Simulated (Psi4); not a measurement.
# C2H2O2 (glyoxal) at r2SCAN/aug-cc-pVDZ

What is the vertical electron affinity of C2H2O2 (glyoxal) at r2SCAN/aug-cc-pVDZ? 

The results are computed with Psi4 1.11.

## (1) The system as given

C2H2O2: 6 atoms, total charge 0, spin state singlet. SMILES: `O=CC=O`. The shape is that of a PBE0-D4/def2-TZVP optimisation. This is one conformer, not always the lowest.

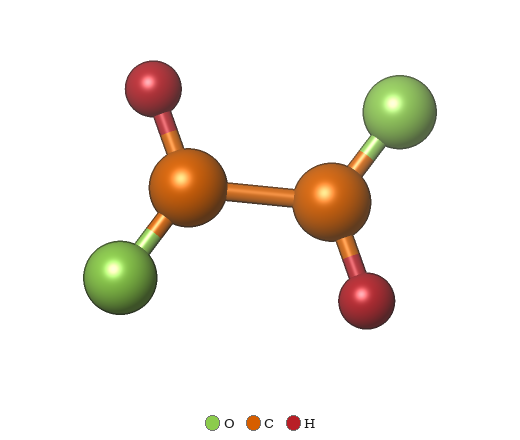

The structure, seen from a chosen angle (oxygen green, carbon orange, hydrogen red).

## (2) Energy and gradient at r2SCAN/aug-cc-pVDZ

calc.inp reads:

```
memory 2200 MB

molecule m {
  O      1.138970    -0.294510    -1.255700
  C      0.523200     0.330160    -0.440590
  C     -0.523400    -0.330110     0.440390
  O     -1.136970     0.293940     1.257630
  H      0.661710     1.415330    -0.264310
  H     -0.663500    -1.414820     0.262570
  symmetry c1
}

set globals {
  basis aug-cc-pVDZ
  reference rks
  puream true
  e_convergence 1e-09
  d_convergence 1e-08
  scf_type pk
  dft_radial_points 99
  dft_spherical_points 590
}

gradient('r2scan')
```

Started as:

```bash
$ psi4 -i calc.inp -o calc.out -n 1
```

calc.out, cut to the lines that bear on the results:

```text
[...]
  Running in c1 symmetry.
[...]
  Nuclear repulsion =  102.357929768459769
[...]
  Multiplicity = 1
[...]
  Nalpha       = 15
  Nbeta        = 15
[...]
    Number of basis functions: 110
[...]
   @RKS iter   1:  -227.54793518303381   -3.90962e-01   5.84311e-03 ADIIS/DIIS
[...]
   @RKS iter  11:  -227.73435168427287   -1.22213e-12   6.48992e-09 DIIS
[...]
    Orbital Energies [Eh]
    ---------------------
    Doubly Occupied:
       1A    -19.020313     2A    -19.020308     3A    -10.168300
       4A    -10.168179     5A     -1.071650     6A     -1.058427
       7A     -0.684998     8A     -0.574322     9A     -0.475202
      10A     -0.465892    11A     -0.434519    12A     -0.431692
      13A     -0.384856    14A     -0.302204    15A     -0.241417
[...]
  @RKS Final Energy:  -227.73435168427287
   => Energetics <=
    Nuclear Repulsion Energy =            102.3579297684597691
    One-Electron Energy =                -512.6080570590827392
    Two-Electron Energy =                 211.0879867955206919
    DFT Exchange-Correlation Energy =     -28.5722111891705879
    Empirical Dispersion Energy =           0.0000000000000000
    VV10 Nonlocal Energy =                  0.0000000000000000
    Total Energy =                       -227.7343516842728661
[...]
 Multipole Moments:
 ------------------------------------------------------------------------------------
     Multipole            Electronic (a.u.)      Nuclear  (a.u.)        Total (a.u.)
 ------------------------------------------------------------------------------------
 L = 1.  Multiply by 2.5417464519 to convert [e a0] to [Debye]
 Dipole X            :          0.0010038           -0.0025712           -0.0015674
 Dipole Y            :         -0.0002969            0.0007354            0.0004385
 Dipole Z            :          0.0009762           -0.0024899           -0.0015137
 Magnitude           :                                                    0.0022227
[...]
  -Total Gradient:
     Atom            X                  Y                   Z
    ------   -----------------  -----------------  -----------------
       1       -0.011940670675     0.011876565098     0.015744932547
       2        0.009229076215    -0.007632325981    -0.011696780473
       3       -0.009190822296     0.007618333647     0.011737284203
       4        0.011908194185    -0.011866956826    -0.015779206968
       5       -0.000694670368    -0.006056597623    -0.001080913348
       6        0.000688867250     0.006060989688     0.001074662075
[...]
```

Wall time 33 s (1 thread of AMD EPYC 9R45 (Zen 5), shared host); peak memory 0.95 GiB.

## (3) The doublet anion: the energy at U-r2SCAN/aug-cc-pVDZ

calc.in reads:

```
memory 2.2 GB

molecule system {
  -1 2
  O      1.138970    -0.294510    -1.255700
  C      0.523200     0.330160    -0.440590
  C     -0.523400    -0.330110     0.440390
  O     -1.136970     0.293940     1.257630
  H      0.661710     1.415330    -0.264310
  H     -0.663500    -1.414820     0.262570
  symmetry c1
  no_reorient
  no_com
}

set reference uks
set puream true
set e_convergence 1e-09
set d_convergence 1e-08
set scf_type pk
set dft_radial_points 99
set dft_spherical_points 590
set maxiter 100

energy_value = energy("r2scan/aug-cc-pVDZ")
print_variables()
```

Started as:

```bash
$ psi4 calc.in calc.out -n 1
```

calc.out, cut to the lines that bear on the results:

```text
[...]
  Running in c1 symmetry.
[...]
  Nuclear repulsion =  102.357929768459769
[...]
  Multiplicity = 2
[...]
  Nalpha       = 16
  Nbeta        = 15
[...]
    Number of basis functions: 110
[...]
   @UKS iter   1:  -227.37371152139184   -2.16738e-01   8.05983e-03 DIIS/ADIIS
[...]
   @UKS iter  15:  -227.76923227175797   -3.12639e-13   3.37078e-09 DIIS
[...]
   @S^2 Observed:                7.541853888E-01
[...]
    Orbital Energies [Eh]
    ---------------------
    Alpha Occupied:
       1A    -18.739673     2A    -18.739666     3A     -9.889158
       4A     -9.889037     5A     -0.806885     6A     -0.794113
       7A     -0.421644     8A     -0.324375     9A     -0.217013
      10A     -0.211156    11A     -0.185741    12A     -0.178692
      13A     -0.135842    14A     -0.047977    15A      0.009897
      16A      0.080737
    Alpha Virtual:
      17A      0.135704    18A      0.136531    19A      0.182176
      20A      0.191324    21A      0.202604    22A      0.213328
      23A      0.223770    24A      0.239820    25A      0.243733
[...]
  @UKS Final Energy:  -227.76923227175797
   => Energetics <=
    Nuclear Repulsion Energy =            102.3579297684597691
    One-Electron Energy =                -520.6080104664225701
    Two-Electron Energy =                 219.3671424811870168
    DFT Exchange-Correlation Energy =     -28.8862940549821943
    Empirical Dispersion Energy =           0.0000000000000000
    VV10 Nonlocal Energy =                  0.0000000000000000
    Total Energy =                       -227.7692322717579714
  UHF NO Occupations:
  HONO-2 :   14  A 1.9995761
  HONO-1 :   15  A 1.9991708
[...]
 Multipole Moments:
 ------------------------------------------------------------------------------------
     Multipole            Electronic (a.u.)      Nuclear  (a.u.)        Total (a.u.)
 ------------------------------------------------------------------------------------
 L = 1.  Multiply by 2.5417464519 to convert [e a0] to [Debye]
 Dipole X            :         -0.0258985            0.0245853           -0.0013131
 Dipole Y            :          0.0074554           -0.0070865            0.0003689
 Dipole Z            :         -0.0248829            0.0236216           -0.0012613
 Magnitude           :                                                    0.0018578
[...]
```

Run time: 57 s. Hardware: 1 thread of AMD EPYC 9R45 (Zen 5), shared host; peak memory 0.95 GiB.

## (4) Results

Level: r2SCAN/aug-cc-pVDZ.

```
                                         quantity          value
                     singlet C2H2O2: total energy  -227.73435 Eh
                    singlet C2H2O2: dipole moment         0.01 D
                      singlet C2H2O2: HOMO energy       -6.57 eV
                      singlet C2H2O2: LUMO energy       -4.17 eV
                    singlet C2H2O2: HOMO–LUMO gap        2.40 eV
         singlet C2H2O2: largest force on an atom     1.186 eV/Å
                      doublet anion: total energy  -227.76923 Eh
doublet anion: HOMO energy (highest over α and β)        2.20 eV
 doublet anion: LUMO energy (lowest over α and β)        3.61 eV
                              doublet anion: ⟨S²⟩          0.754
vertical electron affinity (to the doublet anion)       0.949 eV
```

What this shows: At fixed nuclei the extra electron is bound by 0.95 eV (91.6 kJ/mol). The largest force (singlet C2H2O2) is 1.19 eV/Å: the shape isn't a stationary point for this species at this level. The HOMO (doublet anion) lies at positive energy, 2.20 eV, from the functional's self-interaction, a short basis or an electron that isn't bound; only total energies against the neutral tell.
